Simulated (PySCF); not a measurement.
# C$_{3}$H$_{5}$NOS: a changed input and its effect

System: C$_{3}$H$_{5}$NOS.
Method of run A: GIAO PBE0/aug-pcSseg-1 NMR shielding, non-relativistic, gas phase (PySCF 2.14.0).

The geometry comes from this level: GFN2-xTB. Text and figures count atoms from 1; the logs count them from 0 in places.

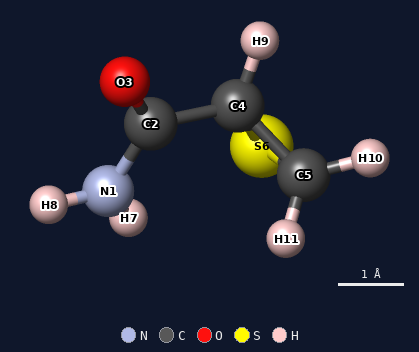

The input geometry (ball-and-stick view, seen at a tilt; atoms are numbered from 1 in the order of the input).

## Input file, run A
```
{"job": {"kind": "nmr", "xc": "PBE0", "basis": "aug-pcSseg-1", "pop": true}, "charge": 0, "multiplicity": 1}
N      1.557458    -0.041237    -0.539474
C      0.871497    -0.458351     0.542443
O      1.379686    -0.750200     1.600425
C     -0.627116    -0.481554     0.374958
C     -1.337609     0.761312    -0.031081
S     -1.334165    -0.523093    -1.285980
H      1.096964     0.049948    -1.431576
H      2.562709    -0.043641    -0.505768
H     -1.117599    -1.122017     1.100264
H     -2.300037     0.974478     0.414477
H     -0.746363     1.637026    -0.264653
```

The first line tells a small driver script what to run in PySCF; the rest is the geometry in Å.

Command:
```bash
OMP_NUM_THREADS=1 python <driver script> task.json out
```

Hardware: 1 CPU thread, shared host.

## Output (run A)
```
coarse grid: 10136 points
cycle   1  E = -644.8743138908  dE =  1.103e+00  |g| = 8.072e-01  |ddm| = 5.087e+00
cycle   2  E = -644.3503419144  dE =  5.240e-01  |g| = 1.797e+00  |ddm| = 3.893e+00
cycle   3  E = -644.9978556831  dE = -6.475e-01  |g| = 1.770e-01  |ddm| = 3.217e+00
cycle   4  E = -645.0032881420  dE = -5.432e-03  |g| = 9.039e-02  |ddm| = 3.811e-01
cycle   5  E = -645.0048526518  dE = -1.565e-03  |g| = 1.770e-02  |ddm| = 1.187e-01
cycle   6  E = -645.0049241021  dE = -7.145e-05  |g| = 5.726e-03  |ddm| = 4.627e-02
cycle   7  E = -645.0049309345  dE = -6.832e-06  |g| = 1.983e-03  |ddm| = 1.514e-02
final grid: 94432 points
cycle   8  E = -645.0510047360  dE = -4.698e-06  |g| = 1.513e-02  |ddm| = 1.065e-01
cycle   9  E = -645.0508761988  dE =  1.285e-04  |g| = 2.923e-02  |ddm| = 7.025e-02
cycle  10  E = -645.0510513182  dE = -1.751e-04  |g| = 2.433e-03  |ddm| = 4.708e-02
cycle  11  E = -645.0510524729  dE = -1.155e-06  |g| = 4.059e-04  |ddm| = 4.159e-03
cycle  12  E = -645.0510525183  dE = -4.539e-08  |g| = 1.365e-04  |ddm| = 1.299e-03
cycle  13  E = -645.0510525222  dE = -3.967e-09  |g| = 5.180e-05  |ddm| = 2.442e-04
cycle  14  E = -645.0510525228  dE = -5.449e-10  |g| = 9.058e-06  |ddm| = 1.066e-04
converged SCF energy = -645.0510525228

GIAO shielding tensors (ppm)
atom      isotropic    diamagn.    paramagn.     s11        s22        s33       span
  0 N      160.201     306.748    -146.547     63.684    176.318    240.601    176.917
  1 C       12.929     231.752    -218.823    -79.751     22.806     95.732    175.482
  2 O      -86.793     373.981    -460.774   -405.468   -191.780    336.869    742.337
  3 C      151.675     234.145     -82.470    112.899    147.092    195.033     82.133
  4 C      157.867     241.989     -84.121    127.225    165.485    180.892     53.668
  5 S      703.860    1054.069    -350.209    285.420    722.886   1103.272    817.852
  6 H       25.040      30.037      -4.997     16.036     27.611     31.474     15.439
  7 H       27.131      35.531      -8.400     22.826     23.414     35.152     12.326
  8 H       28.406      25.991       2.416     21.770     26.231     37.218     15.447
  9 H       29.107      29.524      -0.417     23.214     24.734     39.372     16.157
 10 H       29.187      23.778       5.408     23.295     26.675     37.589     14.295
```

Run B used a changed input.

## The two runs side by side

```tsv
quantity	run A	run B
outcome	converged	converged
total energy (hartree)	−645.051053	−645.033944
HOMO (eV)	−7.12	−7.09
LUMO (eV)	−0.63	−0.41
dipole moment (D)	2.80	2.75
shielding of N1 (ppm)	160.2	162.6
shielding of C2 (ppm)	12.9	16.6
shielding of O3 (ppm)	−86.8	−99.8
shielding of C4 (ppm)	151.7	152.8
shielding of C5 (ppm)	157.9	158.3
shielding of S6 (ppm)	703.9	706.2
shielding of H7 (ppm)	25.0	25.7
SCF iterations	14	14
basis functions	208	134
wall time (shared host)	24 s	20 s
```

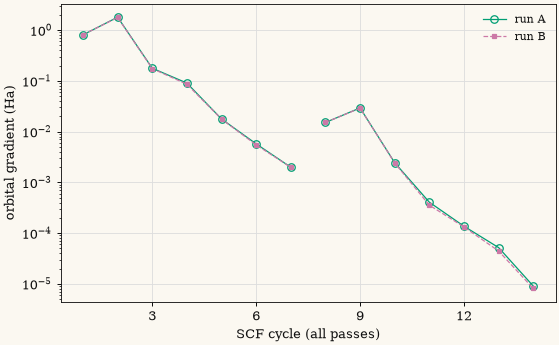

Convergence of the two runs: orbital gradient against the SCF cycle. A break in a curve parts two SCF passes (coarse and final grid). Run A takes 14 cycles in all, and run B takes 14.

What was changed in the input?

The change (lines with − go, lines with + come):
```diff
-"basis": "aug-pcSseg-1"
-"pop": true
+"basis": "pcSseg-1"
```

The total energy of run B is 10.7 kcal/mol higher, which measures the change of settings and not a stability. The LUMO goes from −0.63 to −0.41 eV. The dipole moment goes from 2.80 to 2.75 D. Of all shieldings, the largest change is that of O3, by −13.0 ppm. Diffuse functions give room to the loosely bound empty orbitals, which lowers the LUMO. The number of SCF iterations is the same. The basis functions go from 208 to 134.

## Output (run B)
```
coarse grid: 10136 points
cycle   1  E = -644.8567662424  dE =  1.107e+00  |g| = 8.112e-01  |ddm| = 3.138e+00
cycle   2  E = -644.3586227664  dE =  4.981e-01  |g| = 1.771e+00  |ddm| = 2.596e+00
cycle   3  E = -644.9812172312  dE = -6.226e-01  |g| = 1.740e-01  |ddm| = 2.050e+00
cycle   4  E = -644.9865108532  dE = -5.294e-03  |g| = 8.562e-02  |ddm| = 1.884e-01
cycle   5  E = -644.9878873568  dE = -1.377e-03  |g| = 1.761e-02  |ddm| = 5.909e-02
cycle   6  E = -644.9879565646  dE = -6.921e-05  |g| = 5.471e-03  |ddm| = 1.994e-02
cycle   7  E = -644.9879626541  dE = -6.090e-06  |g| = 1.976e-03  |ddm| = 7.100e-03
final grid: 94432 points
cycle   8  E = -645.0338956090  dE = -2.763e-07  |g| = 1.514e-02  |ddm| = 2.730e-02
cycle   9  E = -645.0337706006  dE =  1.250e-04  |g| = 2.899e-02  |ddm| = 3.520e-02
cycle  10  E = -645.0339424097  dE = -1.718e-04  |g| = 2.409e-03  |ddm| = 2.421e-02
cycle  11  E = -645.0339435526  dE = -1.143e-06  |g| = 3.546e-04  |ddm| = 2.481e-03
cycle  12  E = -645.0339435856  dE = -3.304e-08  |g| = 1.322e-04  |ddm| = 5.989e-04
cycle  13  E = -645.0339435893  dE = -3.695e-09  |g| = 4.439e-05  |ddm| = 1.168e-04
cycle  14  E = -645.0339435897  dE = -4.020e-10  |g| = 8.117e-06  |ddm| = 4.002e-05
converged SCF energy = -645.0339435897

GIAO shielding tensors (ppm)
atom      isotropic    diamagn.    paramagn.     s11        s22        s33       span
  0 N      162.618     323.483    -160.865     64.529    176.908    246.417    181.888
  1 C       16.556     243.007    -226.451    -76.614     29.660     96.621    173.235
  2 O      -99.832     398.771    -498.603   -427.110   -205.457    333.071    760.182
  3 C      152.795     252.998    -100.203    114.875    147.174    196.336     81.462
  4 C      158.309     252.011     -93.702    127.979    164.887    182.062     54.083
  5 S      706.161    1055.590    -349.428    286.439    722.612   1109.433    822.994
  6 H       25.691      31.853      -6.162     16.666     28.582     31.825     15.160
  7 H       27.536      30.041      -2.505     22.774     23.519     36.315     13.541
  8 H       28.609      30.170      -1.561     21.689     26.301     37.837     16.148
  9 H       29.121      28.908       0.213     23.173     24.539     39.651     16.478
 10 H       29.441      30.099      -0.659     23.600     27.010     37.712     14.111
```

Hardware for the timed runs behind this: one thread of Intel Xeon Platinum 8375C. The machines were shared with other jobs.
